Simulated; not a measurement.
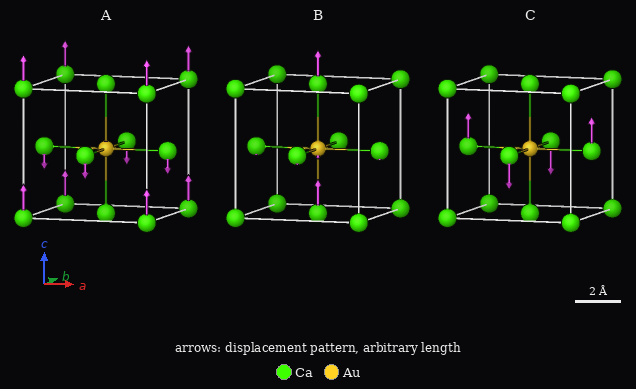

Modes of crystalline Ca4Au (a generated structure), space group Pm-3m (No. 221), at the zone centre (one member of each degenerate set). The pink arrows give the relative displacements of the atoms. A ball-and-stick model of the cell of the calculation, seen slightly off an axis.

Theory: DFT PBE, scalar-relativistic, plane waves, PAW.

The frequencies depend somewhat on the k-mesh and the smearing.

Q: Which are infrared-active and which Raman-active?

A: A is T₁u, infrared-active by symmetry (118 cm⁻¹). B is T₁u, infrared-active by symmetry (209 cm⁻¹). C is T₂u, silent by symmetry (neither infrared- nor Raman-active) (99 cm⁻¹). The crystal has a centre of inversion, so no mode is both. In a metal the free carriers screen the infrared response.

The PBE phonon run behind this took 13 min of wall time on one thread of Arm Neoverse V2, with a peak memory of 2.2 GiB. The host was shared with other jobs. The program was a development build.
